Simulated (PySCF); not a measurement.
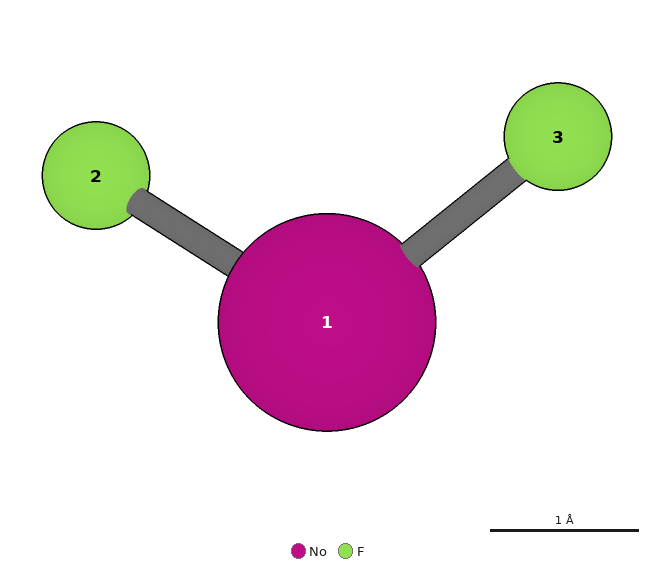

Orthographic view with a scale bar. The species is neutral and a spin singlet. The computed structure is the end point of a PBE0/RSC97/def2-SVP with core potentials optimisation.

Reconstruct the coordinates (Å) as seen: x to the right, y up, z towards the viewer, origin at the mean of the atomic positions.

```xyz
3
NoF2
No   0.00  -0.75   0.15
F   -1.56   0.24  -0.73
F    1.56   0.51   0.58
```

Timing: the calculation behind this (3 atoms in its input) took 31 s of wall time on 4 threads (processor not recorded).
